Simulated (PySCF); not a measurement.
# Run report: C₃H₉ClOSi, NMR shielding calculation

System: C₃H₉ClOSi.
Method: GIAO PBE0/pcSseg-1 NMR shielding, non-relativistic, gas phase (PySCF 2.14.0).

The geometry comes from this level: GFN2-xTB. Figures and captions count atoms from 1; the log counts them from 0 in places.

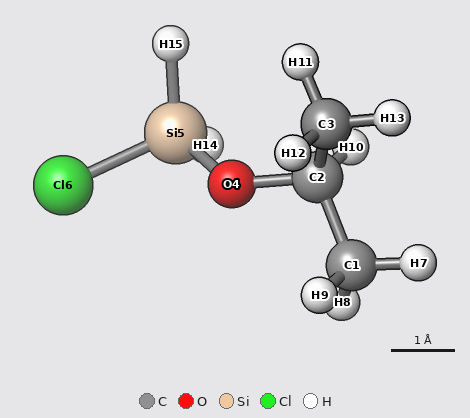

The input geometry (ball-and-stick view, seen at a tilt; atoms are numbered from 1 in the order of the input). Bond lengths as drawn: Cl–Si 1.99 Å, C–C 1.52 Å, C–H 1.09 to 1.10 Å, C–O 1.41 Å, H–Si 1.46 Å and O–Si 1.61 Å.

**The input**
```
{"job": {"kind": "nmr", "xc": "PBE0", "basis": "pcSseg-1"}, "charge": 0, "multiplicity": 1}
C     -1.430532     0.875808    -1.004936
C     -0.479716    -0.163624    -0.422144
C     -0.977489    -0.699063     0.915860
O      0.777248     0.446007    -0.242642
Si     2.267775    -0.111149    -0.477672
Cl     3.396339     1.447275     0.048501
H     -2.401314     0.429613    -1.200959
H     -1.024883     1.267137    -1.934386
H     -1.548188     1.698525    -0.304487
H     -0.373332    -0.998510    -1.128427
H     -0.271452    -1.424518     1.313021
H     -1.072205     0.118552     1.626024
H     -1.945260    -1.176975     0.791475
H      2.497236    -0.444975    -1.881879
H      2.581359    -1.256112     0.375083
```

The first line tells a small driver script what to run in PySCF; the rest is the geometry in Å.

Machine: 1 CPU thread, shared host.

Launched with:
```bash
OMP_NUM_THREADS=1 python <driver script> task.json out
```

**Output**
```
coarse grid: 13176 points
cycle   1  E = -944.0326854966  dE =  6.074e-01  |g| = 7.199e-01  |ddm| = 3.291e+00
cycle   2  E = -943.9044927996  dE =  1.282e-01  |g| = 1.099e+00  |ddm| = 1.546e+00
cycle   3  E = -944.1309603899  dE = -2.265e-01  |g| = 1.230e-01  |ddm| = 1.076e+00
cycle   4  E = -944.1338391356  dE = -2.879e-03  |g| = 3.529e-02  |ddm| = 1.232e-01
cycle   5  E = -944.1341185134  dE = -2.794e-04  |g| = 4.287e-03  |ddm| = 3.216e-02
cycle   6  E = -944.1341224158  dE = -3.902e-06  |g| = 1.262e-03  |ddm| = 5.386e-03
final grid: 116856 points
cycle   7  E = -944.1789716965  dE = -2.713e-05  |g| = 1.112e-02  |ddm| = 2.136e-02
cycle   8  E = -944.1789508053  dE =  2.089e-05  |g| = 1.539e-02  |ddm| = 1.720e-02
cycle   9  E = -944.1789957930  dE = -4.499e-05  |g| = 1.503e-03  |ddm| = 1.054e-02
cycle  10  E = -944.1789962382  dE = -4.452e-07  |g| = 2.533e-04  |ddm| = 1.468e-03
cycle  11  E = -944.1789962512  dE = -1.301e-08  |g| = 4.977e-05  |ddm| = 2.483e-04
cycle  12  E = -944.1789962517  dE = -4.841e-10  |g| = 1.732e-05  |ddm| = 5.511e-05
```

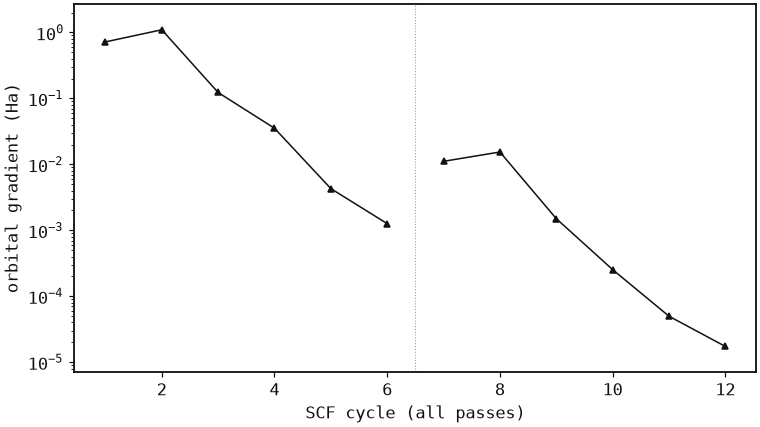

Convergence of the self-consistent field: orbital gradient against the SCF cycle. The dotted line marks the change from a coarse to the final integration grid. The first 6 cycles use a coarse grid, the final grid takes over at cycle 7, and the field converges after 12 cycles in all.

```
converged SCF energy = -944.1789962517

GIAO shielding tensors (ppm)
atom      isotropic    diamagn.    paramagn.     s11        s22        s33       span
  0 C      159.318     247.256     -87.937    140.847    151.031    186.077     45.230
  1 C      118.482     241.463    -122.981     86.172    112.512    156.762     70.589
  2 C      160.525     248.693     -88.168    143.082    152.698    185.795     42.712
  3 O      264.128     399.703    -135.575    242.983    249.489    299.914     56.931
  4 Si     372.890     879.558    -506.668    336.191    366.058    416.421     80.230
  5 Cl     944.669    1148.576    -203.906    797.974    993.908   1042.125    244.151
  6 H       30.749      29.404       1.345     26.608     28.309     37.329     10.721
  7 H       30.154      29.632       0.522     26.094     28.452     35.915      9.822
  8 H       30.342      30.041       0.302     27.693     28.643     34.691      6.998
  9 H       27.635      31.737      -4.102     24.183     27.346     31.375      7.193
 10 H       30.171      31.035      -0.864     25.878     28.898     35.736      9.858
 11 H       30.382      30.770      -0.387     27.822     28.593     34.732      6.910
 12 H       30.697      30.199       0.498     26.505     28.291     37.296     10.791
 13 H       26.408      28.833      -2.425     22.543     24.760     31.922      9.379
 14 H       26.349      29.291      -2.942     22.243     25.189     31.614      9.371
```

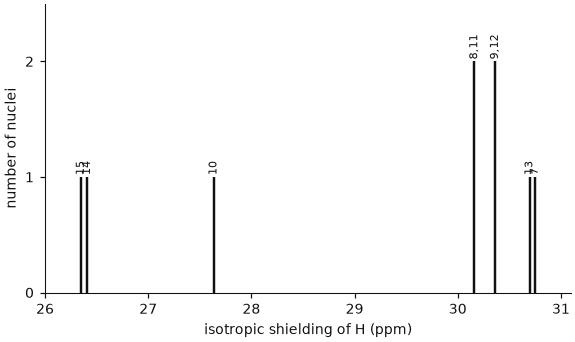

Isotropic shieldings of the hydrogen nuclei in this fixed geometry, labelled by atom number; shielding grows to the right, so chemical shift grows to the left. The least shielded is H15 (26.3 ppm), the most shielded H7 (30.7 ppm).

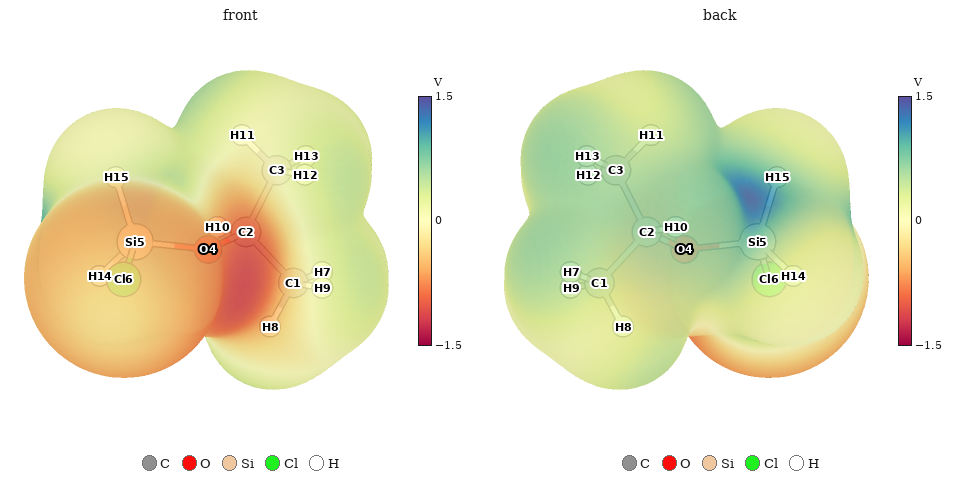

The electrostatic potential painted on the density surface at 0.001 e/bohr³, seen at a tilt and from behind; the colour scale runs from red (negative) to blue (positive). Its dipole moment is 2.67 D.

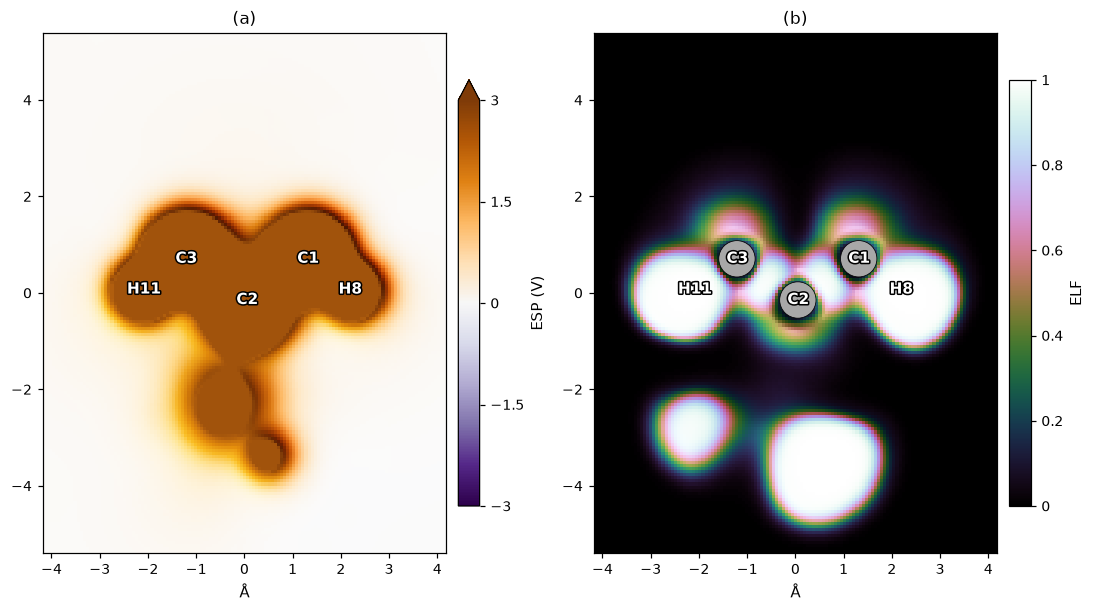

(a) molecular electrostatic potential; (b) electron localisation function on the plane of atoms C1, C2 and C3. Grey discs, where drawn, cover atomic cores. The plane passes through C and H nuclei. C–C (1.52 Å): the ELF peaks at about 0.95 between the atoms, which marks a covalent bond. The potential has no marked negative region in this plane.

**Results in brief**

```tsv
quantity	value
outcome	converged
total energy	−944.178996 hartree
HOMO	−8.28 eV
LUMO	0.38 eV
dipole moment	2.67 D
isotropic shielding, C	118.5 to 160.5 ppm
isotropic shielding, O	264.1 ppm
isotropic shielding, Si	372.9 ppm
isotropic shielding, Cl	944.7 ppm
isotropic shielding, H	26.3 to 30.7 ppm
wall time	55 s
peak memory	0.74 GiB
```
